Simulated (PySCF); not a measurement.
# C6H11O−: runs on many settings, part 2 of 2

PySCF 2.14.0. Atoms count from 0. The steps go on from the part before.

## Step 5: TDDFT and polarisability: PW91/6-31G

The job: settings as JSON, then the geometry in Å.

```
{"job": {"kind": "uv", "xc": "PW91", "basis": "6-31G", "nstates": 6, "ntriplets": 2, "tda": true}, "charge": -1, "multiplicity": 1}
C     -2.662825     0.085211    -0.362873
C     -1.322083    -0.455469     0.124418
C     -0.194061     0.563231     0.034775
C      1.081954    -0.011623     0.730528
O      0.954669    -0.333660     1.974985
C      1.952604    -0.803825    -0.265328
C      2.367071     0.598359     0.139221
H     -3.447735    -0.667882    -0.275168
H     -2.956870     0.955514     0.222524
H     -2.595755     0.387809    -1.408670
H     -1.049416    -1.338959    -0.459515
H     -1.391251    -0.759377     1.170757
H     -0.488476     1.472665     0.568803
H      0.006368     0.825697    -1.009074
H      2.559352    -1.617214     0.113719
H      1.626102    -0.952644    -1.290884
H      3.238331     0.681747     0.777237
H      2.313262     1.376737    -0.617107
```

With the program's defaults for keys left out, this is: TDA PW91/6-31G, vertical, gas phase, core orbitals frozen in the response.

The log of the run:

```text
coarse grid: 14424 points
cycle   1  E = -309.9584506326  dE =  8.162e-01  |g| = 1.164e+00  |ddm| = 3.939e+00
cycle   2  E = -304.4214872202  dE =  5.537e+00  |g| = 3.329e+00  |ddm| = 2.705e+01
cycle   3  E = -310.0455833144  dE = -5.624e+00  |g| = 9.373e-01  |ddm| = 2.702e+01
cycle   4  E = -310.2774135923  dE = -2.318e-01  |g| = 2.070e-01  |ddm| = 1.522e+00
cycle   5  E = -310.2898533031  dE = -1.244e-02  |g| = 8.139e-02  |ddm| = 8.300e-01
cycle   6  E = -310.2913497669  dE = -1.496e-03  |g| = 4.285e-02  |ddm| = 2.022e-01
cycle   7  E = -310.2918365026  dE = -4.867e-04  |g| = 6.516e-03  |ddm| = 7.598e-02
cycle   8  E = -310.2918495986  dE = -1.310e-05  |g| = 1.669e-03  |ddm| = 1.623e-02
cycle   9  E = -310.2918502708  dE = -6.722e-07  |g| = 5.889e-04  |ddm| = 2.651e-03
final grid: 137552 points
cycle  10  E = -310.2144505393  dE = -2.404e-05  |g| = 1.203e-02  |ddm| = 3.638e-02
cycle  11  E = -310.2143719920  dE =  7.855e-05  |g| = 2.164e-02  |ddm| = 4.214e-02
cycle  12  E = -310.2144832457  dE = -1.113e-04  |g| = 4.972e-03  |ddm| = 3.704e-02
cycle  13  E = -310.2144885851  dE = -5.339e-06  |g| = 2.501e-04  |ddm| = 1.093e-02
cycle  14  E = -310.2144886025  dE = -1.737e-08  |g| = 1.248e-04  |ddm| = 8.962e-04
cycle  15  E = -310.2144886067  dE = -4.206e-09  |g| = 2.138e-05  |ddm| = 2.068e-04
cycle  16  E = -310.2144886068  dE = -1.379e-10  |g| = 3.091e-06  |ddm| = 5.030e-05
converged SCF energy = -310.2144886068

Static polarisability (au): isotropic 72.376, principal 63.329 66.951 86.847

Singlet excitations
state   eV       nm        f      main configurations
  1   3.2327    383.5   0.00271   H->L 1.00
  2   3.8131    325.2   0.04104   H-1->L 0.98
  3   4.0029    309.7   0.00372   H->L+1 0.99
  4   4.4444    279.0   0.00339   H->L+2 1.00
  5   4.4986    275.6   0.00476   H-1->L+1 0.99
  6   4.7268    262.3   0.01119   H->L+3 0.99

Triplet excitations (Tamm-Dancoff, eV): 3.2012 3.6747
```

It took 23 s on 1 thread, shared host.

Frontier orbitals and where they lie:

| orbital | eV | atoms |
| --- | --- | --- |
| HOMO−3 | -1.84 | C3 33 %, O4 18 %, C6 14 % |
| HOMO−2 | -1.37 | O4 37 %, C5 22 %, C6 22 % |
| HOMO−1 | 2.12 | O4 77 %, C2 10 %, C6 5 % |
| HOMO | 2.61 | O4 68 %, C5 14 %, C6 13 % |
| LUMO | 5.83 | C0 30 %, H9 16 %, H7 14 % |
| LUMO+1 | 6.57 | H15 15 %, H13 14 %, H17 12 % |
| LUMO+2 | 7.04 | H8 27 %, C0 21 %, H10 12 % |

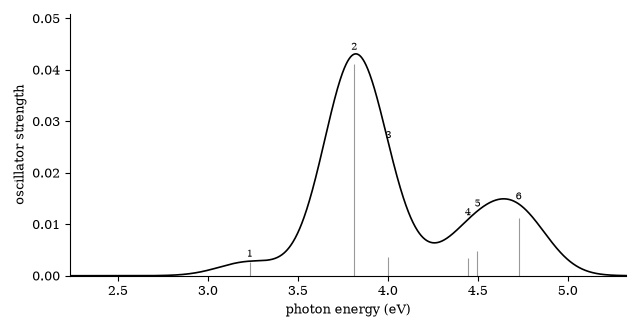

Absorption spectrum from the 6 singlet states computed; above the last one it falls off for lack of states. Lines are broadened to a width of 0.40 eV (Gaussian).

Further results of this job:

| property | computed |
| --- | --- |
| polarisability (Å³) | 10.72 |
| HOMO–LUMO gap (eV) | 3.21 |
| −ε(HOMO) (eV) | -2.61 |

## Step 6: Excited states and response: B97-D/pcseg-1

The job, as its differences from that of step 5:

```diff
@@ -1,2 +1,2 @@
-{"job": {"kind": "uv", "xc": "PW91", "basis": "6-31G", "nstates": 6, "ntriplets": 2, "tda": true}, "charge": -1, "multiplicity": 1}
+{"job": {"kind": "uv", "xc": "B97-D", "basis": "pcseg-1", "nstates": 25, "ntriplets": 2, "tda": true, "grid": 1}, "charge": -1, "multiplicity": 1}
 C     -2.662825     0.085211    -0.362873
```

Level: TDA B97-D/pcseg-1, vertical, gas phase, core orbitals frozen in the response.

The log of the run:

```text
final grid: 63456 points
cycle   1  E = -309.8570381310  dE =  6.936e-01  |g| = 1.089e+00  |ddm| = 4.155e+00
cycle   2  E = -304.1352069941  dE =  5.722e+00  |g| = 3.467e+00  |ddm| = 2.068e+01
cycle   3  E = -309.9792002534  dE = -5.844e+00  |g| = 7.846e-01  |ddm| = 2.063e+01
cycle   4  E = -310.1346350252  dE = -1.554e-01  |g| = 2.470e-01  |ddm| = 1.404e+00
cycle   5  E = -310.1504224171  dE = -1.579e-02  |g| = 7.273e-02  |ddm| = 5.453e-01
cycle   6  E = -310.1513596244  dE = -9.372e-04  |g| = 4.214e-02  |ddm| = 1.566e-01
cycle   7  E = -310.1517717732  dE = -4.121e-04  |g| = 8.382e-03  |ddm| = 6.582e-02
cycle   8  E = -310.1517889233  dE = -1.715e-05  |g| = 2.201e-03  |ddm| = 1.473e-02
cycle   9  E = -310.1517898915  dE = -9.682e-07  |g| = 8.963e-04  |ddm| = 3.226e-03
cycle  10  E = -310.1517900712  dE = -1.797e-07  |g| = 1.795e-04  |ddm| = 1.260e-03
cycle  11  E = -310.1517900785  dE = -7.272e-09  |g| = 7.158e-05  |ddm| = 3.084e-04
cycle  12  E = -310.1517900794  dE = -8.783e-10  |g| = 4.268e-05  |ddm| = 1.688e-04
cycle  13  E = -310.1517900798  dE = -4.034e-10  |g| = 1.387e-05  |ddm| = 1.023e-04
converged SCF energy = -310.1517900798

Static polarisability (au): isotropic 83.800, principal 73.388 74.822 103.190

Singlet excitations
state   eV       nm        f      main configurations
  1   2.5599    484.3   0.00248   H->L 1.00
  2   3.1632    392.0   0.03852   H-1->L 0.98
  3   3.2978    376.0   0.00529   H->L+1 0.99
  4   3.6032    344.1   0.00595   H->L+2 0.99
  5   3.8357    323.2   0.00140   H-1->L+1 0.99
  6   3.9308    315.4   0.01842   H->L+3 0.99
  7   4.1368    299.7   0.01207   H-1->L+2 1.00
  8   4.2084    294.6   0.00629   H->L+4 0.99
  9   4.2857    289.3   0.00262   H->L+5 1.00
 10   4.4769    276.9   0.03474   H-1->L+3 0.98
 11   4.7314    262.0   0.00190   H-1->L+4 0.99
 12   4.8457    255.9   0.01018   H-1->L+5 0.96
 13   4.9987    248.0   0.00438   H->L+6 0.99
 14   5.1768    239.5   0.03913   H->L+7 0.96
 15   5.4572    227.2   0.01129   H->L+8 0.97
 16   5.6224    220.5   0.00697   H-1->L+6 0.89
 17   5.6861    218.0   0.01454   H-1->L+7 0.96
 18   5.8022    213.7   0.01621   H->L+9 0.97
 19   5.9939    206.9   0.03704   H-1->L+8 0.97
 20   6.1339    202.1   0.03325   H->L+10 0.98
 21   6.3517    195.2   0.00200   H-2->L 0.98
 22   6.3933    193.9   0.02998   H-1->L+9 0.81, H->L+11 0.16
 23   6.6348    186.9   0.00097   H-1->L+10 0.98
 24   6.6993    185.1   0.01552   H->L+11 0.43, H->L+12 0.26, H-3->L 0.15
 25   6.7199    184.5   0.00744   H-3->L 0.85

Triplet excitations (Tamm-Dancoff, eV): 2.5519 3.1163
```

Run time: 32 s. Hardware: 1 thread, shared host.

This run: HOMO 1.96 eV, LUMO 4.51 eV; lowest singlet 2.56 eV.

## Step 7: Comparing the runs: NMR shifts

Isotropic shieldings (ppm) of some atoms, chosen among heavy atoms and hydrogens apart, means over like atoms, with basis size and wall time:

| run | C2 | C1 | C0 | C5 | H10 | H14 | O4 | functions | time |
| --- | --- | --- | --- | --- | --- | --- | --- | --- | --- |
| PBE0/IGLO-II | 131.8 | 163.9 | 169.4 | 171.6 | 30.08 | 32.55 | 267.2 | 220 | 42 s |
| X3LYP/6-311G** in cyclohexane | 126.9 | 159.3 | 166.6 | 167.4 | 30.28 | 32.66 | 278.0 | 192 | 61 s |

## Step 8: Run by run: electronic excitations

Excitations and ground-state properties, with basis size and wall time:

| run | lowest singlet (eV) | brightest (eV) | f | gap (eV) | α (Å³) | functions | time |
| --- | --- | --- | --- | --- | --- | --- | --- |
| PW91/6-31G | 3.23 | 3.81 | 0.041 | 3.21 | 10.72 | 85 | 23 s |
| B97-D/pcseg-1 | 2.56 | 5.18 | 0.039 | 2.55 | 12.42 | 153 | 32 s |

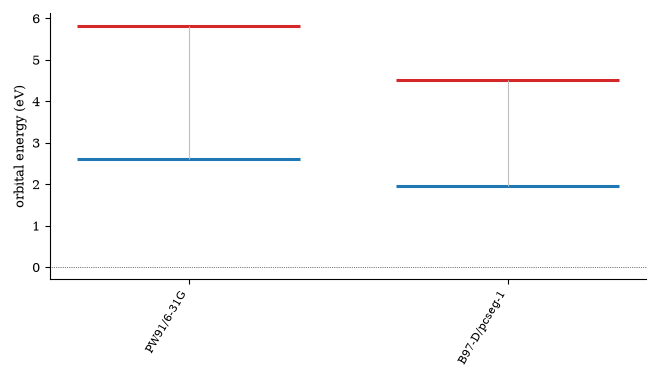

HOMO (blue) and LUMO (red) run by run.

## Step 9: Results

The summary covers parts 1 to 2.

| quantity | value |
| --- | --- |
| ¹³C shifts against TMS (PBE0/IGLO-II, means over atoms taken as alike) | 67.1, 57.2, 25.1, 19.6, 17.4 ppm |
| ¹H shifts against TMS (PBE0/IGLO-II, means over atoms taken as alike) | 2.02, 1.21, 0.77, -0.16, -0.45 ppm |
| ¹⁷O shifts against H2O (PBE0/IGLO-II) | 68.9 ppm |
| lowest singlet (PW91/6-31G) | 3.23 eV (384 nm), f = 0.003 |
| brightest single state of those computed | state 2, 3.81 eV, f = 0.041 |
| lowest triplet | 3.20 eV |
| range of the shielding of O4 | 267.2 to 278.0 ppm |
| range of the lowest singlet | 2.56 to 3.23 eV |
| property runs in this session | 5, of which 1 failed and 0 gave unsound results |

What this shows: Single values in the summary come from the first run of each kind that ended normally (PBE0/IGLO-II; PW91/6-31G), which need not be the best level. At PBE0/IGLO-II: Shielding is most anisotropic at O4 (span 150 ppm, paramagnetic term -132 ppm). The lowest singlet, at 3.23 eV, is HOMO→LUMO 1.00 and is weak; of the 6 states computed, the strongest absorption comes from state 2 at 3.81 eV. The lowest triplet lies 0.03 eV below the lowest singlet. The lowest singlet lies above −ε(HOMO); no detachment energy was computed, so the anion's states may not be bound. Across the 2 runs the shielding of O4 moves most, between 267.2 (PBE0/IGLO-II) and 278.0 ppm (X3LYP/6-311G** in cyclohexane). The lowest singlet runs from 2.56 eV (B97-D/pcseg-1) to 3.23 eV (PW91/6-31G), while the orbital gap spans 2.55 to 3.21 eV. The lowest state need not be the same one in every run. The runs solved for a few states only, so the brightest column depends on that window. At PBE0/IGLO-II the HOMO lies above zero (+0.62 eV), as often for anions in the gas phase: self-interaction error lifts it, or the electron is held by the finite basis alone; counter-ions and solvent are missing.
